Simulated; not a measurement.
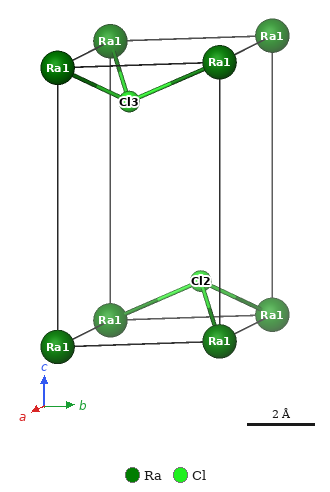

*The structure as given in the input (ball-and-stick view of the cell of the calculation, seen slightly off an axis; atoms are numbered from 1 in the order of the input).*

Near neighbours in the crystal (not all of them lie inside the picture): Ra has 6 Cl at 3.15 Å; Cl has 3 Ra at 3.15 Å.

# Run report: RaCl2, geometry relaxation (part 1 of 2)

System: RaCl2 (3 atoms in the cell).
Method: DFT PBEsol, scalar-relativistic, plane waves, PAW, no spin polarisation.

The structure was built on a prototype by a generator; it need not be a known phase. It belongs to a series of runs on one base structure; here: volume × 1.040. Figures and captions count atoms from 1; the log counts them from 0 in places.

### Input file
```yaml
crystal:
  lattice:
    - [4.9327156562, -1.0e-10, 0.0]
    - [-2.466357828, 4.271857068, 0.0]
    - [0.0, 0.0, 8.4584034168]
  atoms:
    - { symbol: Ra, position: [0.0, 0.0, 0.0] }
    - { symbol: Cl, position: [0.3333333333, 0.6666666667, 0.1592059803] }
    - { symbol: Cl, position: [0.6666666667, 0.3333333333, 0.8407940197] }
basis:
  ecutwfc: 600
  ecutrho_ratio: 5
kpoints:
  mp_grid: { grid: [6, 6, 4] }
hamiltonian:
  xc: pbesol
scf:
  occupations: { method: gaussian, width: 0.05 }
output:
  forces: true
  stress: true
  eigenvalues: true
  write_density: true
  write_potential: true
  elf: true
  volumetric_format: npy
relax:
  f_tol: 0.01
  max_steps: 40
  cell: { stress_tol: 0.1, fix: [volume] }
```

Machine: 4 threads of Arm Neoverse V1, 24 GiB of memory available, shared host.

Command:
```bash
dft run input.yaml --threads 4 --pin off --max-ram 4096MiB --backend cpu --events-out ev --progress --plain --runs-dir out
```

### Log
```
Engine: dft, aarch64-unknown-linux-gnu
Pseudopotentials: kind: paw
Pseudopotential: Ra, paw, valence charge 20, recommended cutoff 540 eV (normal), Ra.paw
Pseudopotential: Cl, paw, valence charge 7, recommended cutoff 420 eV (normal), Cl.paw
Functional definition: PBEsol
  exchange = pbesol_x
  correlation = pbesol_c
Crystal: 3 atoms, lattice volume = 178.234 Å³
Basis set: ecut = 600 eV, 5889 PW (Γ), exchange–correlation on 90×90×160 points (8 copies of the dense FFT grid, shifted against one another)
Bands: 21, of which v1, the nominal top of the filled ones, is band 17 counted from 1 (16 counted from 0)
Symmetry: 12 space group operations
Space group: P-3m1 (ITA 164), of the structure as read, at distance tolerance 5.6e-5 Å
k-points: 24 of 144
Non-local potential: Ra, projectors of the file, l = 0: 3, l = 1: 3, l = 2: 3, l = 3: 3
Non-local potential: Cl, projectors of the file, l = 0: 2, l = 1: 2, l = 2: 2
PAW form: soft (Blöchl's): semilocal exchange-correlation on the pseudo side does not see the compensation charge
PAW frozen core: Ra, regenerated for the run's functional, and the local potential with it (the file was generated under x = pbe(κ = 0.804, μ = 0.2195149727645171), c = pbe(β = 0.06672455060314922))
PAW frozen core: Cl, regenerated for the run's functional, and the local potential with it (the file was generated under x = pbe(κ = 0.804, μ = 0.2195149727645171), c = pbe(β = 0.06672455060314922))
PAW one-centre angular grid: Ra, 590 points (default); XC on 64 Gauss nodes
PAW one-centre angular grid: Cl, 110 points (default); XC on 64 Gauss nodes
Initial density: superposition of atomic densities (neutral atoms: chi_scale 0, normalization atom)
Initial wavefunctions: pseudopotential atomic-orbital guess
Functional: x = pbesol(κ = 0.804, μ = 0.12345679012345678), c = pbesol(β = 0.046)
SCF iter   1: F=—  HF=-17314.634610 eV  |F-HF|=—  |Δ(HF+E_count)|=         —  Δρ=2.06e-2  dr2=1.89e0  ethr=3.10e-3  ⟨swp⟩=9.4  Hψ=3205  notcnv=0
preconditioner: auto → Resta (q_TF=auto, 2.070 Å⁻¹)  ε∞=2.1  [insulator: Δε(μ)=6.008 eV  Ē_g=12.203 eV  σ=0.050 eV  W_gap=1.00  n_scr=22 (ndim 8)  ℏωp=13.0 eV  f_vac=0.357  D(μ)=0.00/eV (n_scr^D=0)  ε∞_Penn≈2.1]
SCF iter   2: F=—  HF=-17314.086465 eV  |F-HF|=—  |Δ(HF+E_count)|=   5.48e-1  Δρ=8.18e-3  dr2=2.51e-1  ethr=3.10e-3  ⟨swp⟩=3.0  Hψ=1061  notcnv=0
SCF iter   3: F=—  HF=-17314.080808 eV  |F-HF|=—  |Δ(HF+E_count)|=   5.66e-3  Δρ=3.54e-3  dr2=3.94e-2  ethr=7.37e-4  ⟨swp⟩=3.2  Hψ=951  notcnv=0
SCF iter   4: F=—  HF=-17314.103961 eV  |F-HF|=—  |Δ(HF+E_count)|=   2.32e-2  Δρ=6.41e-4  dr2=1.12e-3  ethr=1.16e-4  ⟨swp⟩=3.0  Hψ=813  notcnv=0
SCF iter   5: F=—  HF=-17314.105664 eV  |F-HF|=—  |Δ(HF+E_count)|=   1.70e-3  Δρ=1.99e-4  dr2=1.31e-4  ethr=3.29e-6  ⟨swp⟩=2.0  Hψ=798  notcnv=0
SCF iter   6: F=—  HF=-17314.105841 eV  |F-HF|=—  |Δ(HF+E_count)|=   1.77e-4  Δρ=3.29e-5  dr2=2.74e-6  ethr=3.84e-7  ⟨swp⟩=2.0  Hψ=850  notcnv=0
SCF iter   7: F=—  HF=-17314.105919 eV  |F-HF|=—  |Δ(HF+E_count)|=   7.82e-5  Δρ=5.80e-6  dr2=6.49e-8  ethr=2.94e-10  ⟨swp⟩=11.7  Hψ=4759  notcnv=0
SCF iter   8: F=-17314.105919 eV  HF=-17314.105919 eV  |F-HF|=2.13e-9  |Δ(HF+E_count)|=   1.72e-8  Δρ=1.56e-6  dr2=2.74e-9  ethr=1.91e-10  ⟨swp⟩=7.9  Hψ=3808  notcnv=0
SCF 1 converged in 8 iterations: F = -17314.105919 eV  dr2 = 2.74e-9
  greatest PAW one-centre occupation: 0.994 electrons in one spin orbital (limit 2), on the Ra atom at site 0 (counted from 0), in its partial waves of l = 2
relax step   1: F+E_penalty+E_count = -17314.10591928 eV  Δ(F+E_penalty+E_count) = +0.000e0 eV  max|allowed force component| = 6.343e-2 eV/Å  Δτ_max = 0.0000 Å  P = -0.338 GPa  Ω = 178.234 Å³  fix = [volume]  reactions: volume -0.338 GPa  (8 SCF iters, dr2 threshold 1.00e-7 eV, accepted)
Initial density: handed on by an earlier stage of this run
Initial wavefunctions: those handed on with the density
iter 1 solved again at ethr=3.56e-6 eV; its pass at ethr=3.10e-3 eV (dr2=1.21e-3 eV) is discarded
SCF iter   1: F=—  HF=-17314.109079 eV  |F-HF|=—  |Δ(HF+E_count)|=         —  Δρ=4.55e-4  dr2=1.28e-3  ethr=3.56e-6  ⟨swp⟩=3.0  Hψ=3806  notcnv=0
preconditioner: auto → Resta (q_TF=auto, 2.070 Å⁻¹)  ε∞=2.2  [insulator: Δε(μ)=5.178 eV  Ē_g=11.711 eV  σ=0.050 eV  W_gap=1.00  n_scr=22 (ndim 8)  ℏωp=13.0 eV  f_vac=0.446  D(μ)=0.00/eV (n_scr^D=0)  ε∞_Penn≈2.2  vacuum switching on, ρ_ref=9.9e-3 e/Å³]
SCF iter   2: F=—  HF=-17314.108699 eV  |F-HF|=—  |Δ(HF+E_count)|=   3.80e-4  Δρ=2.01e-4  dr2=1.18e-4  ethr=3.56e-6  ⟨swp⟩=2.0  Hψ=648  notcnv=0
SCF iter   3: F=—  HF=-17314.108752 eV  |F-HF|=—  |Δ(HF+E_count)|=   5.26e-5  Δρ=6.35e-5  dr2=8.18e-6  ethr=3.48e-7  ⟨swp⟩=2.0  Hψ=650  notcnv=0
SCF iter   4: F=-17314.108753 eV  HF=-17314.108753 eV  |F-HF|=2.46e-7  |Δ(HF+E_count)|=   7.92e-7  Δρ=1.05e-5  dr2=1.45e-7  ethr=7.40e-10  ⟨swp⟩=11.4  Hψ=4683  notcnv=0
SCF 2 converged in 4 iterations: F = -17314.108753 eV  dr2 = 1.45e-7
relax step   2: F+E_penalty+E_count = -17314.10875283 eV  Δ(F+E_penalty+E_count) = -2.834e-3 eV  max|allowed force component| = 1.115e-2 eV/Å  Δτ_max = 0.0219 Å  P = -0.143 GPa  Ω = 178.234 Å³  fix = [volume]  reactions: volume -0.143 GPa  (4 SCF iters, dr2 threshold 2.51e-7 eV, accepted)
Basis set: ecut = 600 eV, 5903 PW (Γ), exchange–correlation on 90×90×160 points (8 copies of the dense FFT grid, shifted against one another)
iter 1 solved again at ethr=7.23e-7 eV; its pass at ethr=3.10e-3 eV (dr2=2.46e-4 eV) is discarded
SCF iter   1: F=—  HF=-17314.109378 eV  |F-HF|=—  |Δ(HF+E_count)|=         —  Δρ=1.97e-4  dr2=1.71e-4  ethr=7.23e-7  ⟨swp⟩=3.0  Hψ=3815  notcnv=0
preconditioner: auto → Resta (q_TF=auto, 2.070 Å⁻¹)  ε∞=2.2  [insulator: Δε(μ)=5.195 eV  Ē_g=11.721 eV  σ=0.050 eV  W_gap=1.00  n_scr=22 (ndim 8)  ℏωp=13.0 eV  f_vac=0.448  D(μ)=0.00/eV (n_scr^D=0)  ε∞_Penn≈2.2  vacuum switching on, ρ_ref=1.0e-2 e/Å³]
SCF iter   2: F=—  HF=-17314.109344 eV  |F-HF|=—  |Δ(HF+E_count)|=   3.42e-5  Δρ=8.87e-5  dr2=1.83e-5  ethr=5.03e-7  ⟨swp⟩=2.0  Hψ=648  notcnv=0
SCF iter   3: F=—  HF=-17314.109427 eV  |F-HF|=—  |Δ(HF+E_count)|=   8.32e-5  Δρ=3.20e-5  dr2=2.09e-6  ethr=5.39e-8  ⟨swp⟩=2.2  Hψ=661  notcnv=0
SCF iter   4: F=—  HF=-17314.109429 eV  |F-HF|=—  |Δ(HF+E_count)|=   2.18e-6  Δρ=4.58e-6  dr2=4.63e-8  ethr=6.15e-9  ⟨swp⟩=2.1  Hψ=713  notcnv=0
SCF iter   5: F=-17314.109429 eV  HF=-17314.109429 eV  |F-HF|=1.26e-9  |Δ(HF+E_count)|=   7.70e-8  Δρ=1.26e-6  dr2=3.42e-9  ethr=8.82e-11  ⟨swp⟩=11.4  Hψ=3962  notcnv=0
SCF 3 converged in 5 iterations: F = -17314.109429 eV  dr2 = 3.42e-9
relax step   3: F+E_penalty+E_count = -17314.10942929 eV  Δ(F+E_penalty+E_count) = -6.765e-4 eV  max|allowed force component| = 1.121e-2 eV/Å  Δτ_max = 0.0079 Å  P = -0.032 GPa  Ω = 178.234 Å³  energy of the carried Pulay correction = -1.092e-19 eV  fix = [volume]  reactions: volume -0.032 GPa  (5 SCF iters, dr2 threshold 3.00e-8 eV, accepted)
Basis set: ecut = 600 eV, 5891 PW (Γ), exchange–correlation on 90×90×160 points (8 copies of the dense FFT grid, shifted against one another)
iter 1 solved again at ethr=4.66e-7 eV; its pass at ethr=3.10e-3 eV (dr2=1.58e-4 eV) is discarded
SCF iter   1: F=—  HF=-17314.109638 eV  |F-HF|=—  |Δ(HF+E_count)|=         —  Δρ=1.10e-4  dr2=9.05e-5  ethr=4.66e-7  ⟨swp⟩=3.0  Hψ=3743  notcnv=0
preconditioner: auto → Resta (q_TF=auto, 2.070 Å⁻¹)  ε∞=2.2  [insulator: Δε(μ)=5.205 eV  Ē_g=11.724 eV  σ=0.050 eV  W_gap=1.00  n_scr=22 (ndim 8)  ℏωp=13.0 eV  f_vac=0.448  D(μ)=0.00/eV (n_scr^D=0)  ε∞_Penn≈2.2  vacuum switching on, ρ_ref=1.0e-2 e/Å³]
SCF iter   2: F=—  HF=-17314.109618 eV  |F-HF|=—  |Δ(HF+E_count)|=   2.09e-5  Δρ=6.52e-5  dr2=1.95e-5  ethr=2.66e-7  ⟨swp⟩=2.0  Hψ=644  notcnv=0
SCF iter   3: F=—  HF=-17314.109617 eV  |F-HF|=—  |Δ(HF+E_count)|=   3.81e-7  Δρ=1.74e-5  dr2=1.02e-6  ethr=5.74e-8  ⟨swp⟩=2.2  Hψ=666  notcnv=0
SCF iter   4: F=—  HF=-17314.109697 eV  |F-HF|=—  |Δ(HF+E_count)|=   7.95e-5  Δρ=5.29e-6  dr2=4.08e-8  ethr=3.00e-9  ⟨swp⟩=2.0  Hψ=708  notcnv=0
SCF iter   5: F=-17314.109697 eV  HF=-17314.109697 eV  |F-HF|=2.98e-9  |Δ(HF+E_count)|=   5.32e-8  Δρ=1.44e-6  dr2=4.90e-9  ethr=2.31e-11  ⟨swp⟩=10.9  Hψ=3928  notcnv=0
SCF 4 converged in 5 iterations: F = -17314.109697 eV  dr2 = 4.90e-9
relax step   4: F+E_penalty+E_count = -17314.10969671 eV  Δ(F+E_penalty+E_count) = -2.674e-4 eV  max|allowed force component| = 5.833e-3 eV/Å  Δτ_max = 0.0036 Å  P = -0.021 GPa  Ω = 178.234 Å³  fix = [volume]  reactions: volume -0.021 GPa  (5 SCF iters, dr2 threshold 7.86e-9 eV, accepted)
Initial wavefunctions: pseudopotential atomic-orbital guess (no wavefunctions were taken with the density)
iter 1 solved again at ethr=2.34e-6 eV; its pass at ethr=3.10e-3 eV (dr2=7.94e-4 eV) is discarded
SCF iter   1: F=—  HF=-17314.109616 eV  |F-HF|=—  |Δ(HF+E_count)|=         —  Δρ=4.79e-6  dr2=4.90e-9  ethr=2.34e-6  ⟨swp⟩=3.8  Hψ=4720  notcnv=0
eigensolver tolerance schedule: the retry pair's looser diagonalisation over-reported the residual by 162094.23 of it (diagonalisation noise at an unbounded share of the residual, at the tolerance the schedule requests for it); recorded, not acted on — ethr = c·dr2/N_el stays at c = 1.0e-1
preconditioner: auto → Resta (q_TF=auto, 2.070 Å⁻¹)  ε∞=2.2  [insulator: Δε(μ)=5.209 eV  Ē_g=11.726 eV  σ=0.050 eV  W_gap=1.00  n_scr=22 (ndim 8)  ℏωp=13.0 eV  f_vac=0.447  D(μ)=0.00/eV (n_scr^D=0)  ε∞_Penn≈2.2  vacuum switching on, ρ_ref=1.0e-2 e/Å³]
SCF iter   2: F=—  HF=-17314.109697 eV  |F-HF|=—  |Δ(HF+E_count)|=   8.09e-5  Δρ=2.49e-6  dr2=2.38e-9  ethr=1.44e-11  ⟨swp⟩=4.6  Hψ=1658  notcnv=0
SCF iter   3: F=—  HF=-17314.109697 eV  |F-HF|=—  |Δ(HF+E_count)|=   1.39e-8  Δρ=1.03e-6  dr2=1.29e-10  ethr=6.99e-12  ⟨swp⟩=3.0  Hψ=846  notcnv=0
SCF iter   4: F=-17314.109697 eV  HF=-17314.109697 eV  |F-HF|=4.33e-9  |Δ(HF+E_count)|=   2.42e-8  Δρ=2.80e-7  dr2=1.19e-11  ethr=1.00e-12  ⟨swp⟩=12.8  Hψ=4061  notcnv=0
SCF 5 converged in 4 iterations: F = -17314.109697 eV  dr2 = 1.19e-11
relax step   5: F+E_penalty+E_count = -17314.10969682 eV  Δ(F+E_penalty+E_count) = -1.109e-7 eV  max|allowed force component| = 5.816e-3 eV/Å  Δτ_max = 0.0000 Å  P = -0.021 GPa  Ω = 178.234 Å³  fix = [volume]  reactions: volume -0.021 GPa  stress off target by 2.87e-2 GPa on what of the cell is left free  SCF on the basis re-selected at this cell (its energy is not comparable with the rows above)  (4 SCF iters)
```

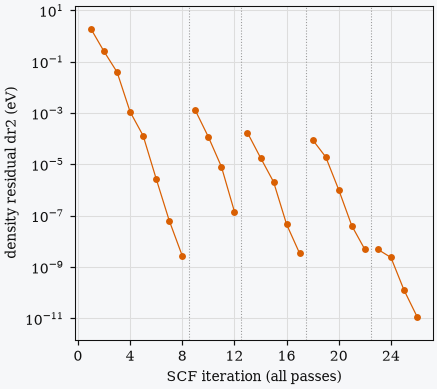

*Convergence of the self-consistent field: density residual dr2 against the SCF iteration. The dotted lines part the SCF passes of the relaxation: geometry steps, rejected trials and re-solves on a re-selected basis.*

The 5 passes take 4 to 8 iterations each, 26 in all.

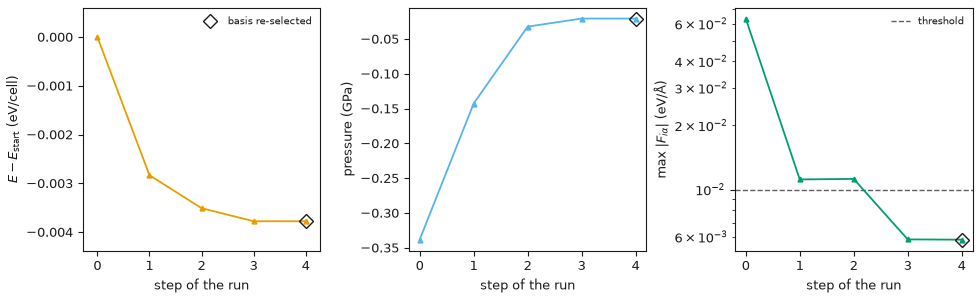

*Progress of the relaxation, step by step (the first geometry is step 0 here and step 1 in the log).*

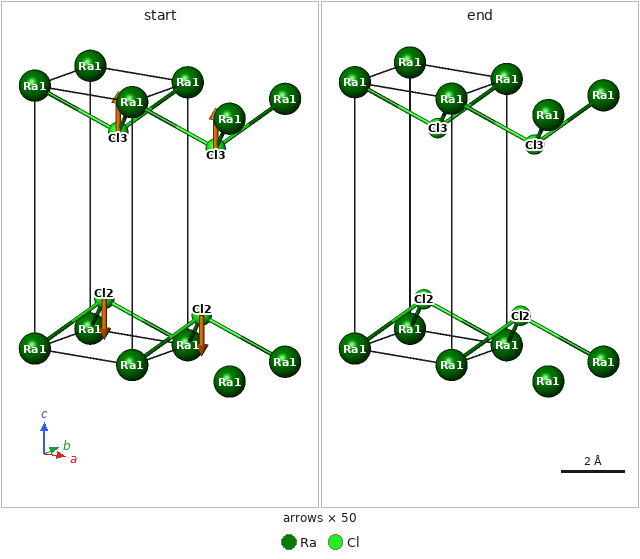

*Before (left) and after (right) the relaxation, at one scale (ball-and-stick view of the cell of the calculation, repeated 2 × 1 × 1, seen slightly off an axis). The orange arrows give the displacements (without the part carried along by the change of the cell), magnified 50 times.*

The largest moves relative to the cell, 0.026 Å, are those of Cl2 and Cl3. Ra stays in place. The drawn cell changes at constant volume: a = b 4.933 → 4.901 Å (−0.6 %), c 8.458 → 8.568 Å (+1.3 %). Among the contacts that change: Ra1–Cl2 3.150 → 3.130 Å. The space group stays P-3m1 (No. 164). The energy falls by 3.8 meV per cell of the calculation in 3 geometry steps. Largest force component: 0.063 eV/Å at the start, 0.0058 eV/Å at the end. The pressure goes from −0.34 to −0.02 GPa. A last SCF at the same geometry on a re-selected plane-wave basis shifts the energy by next to nothing (0.0 meV per cell of the calculation). (Atoms are counted from 1 in the order of the input.)
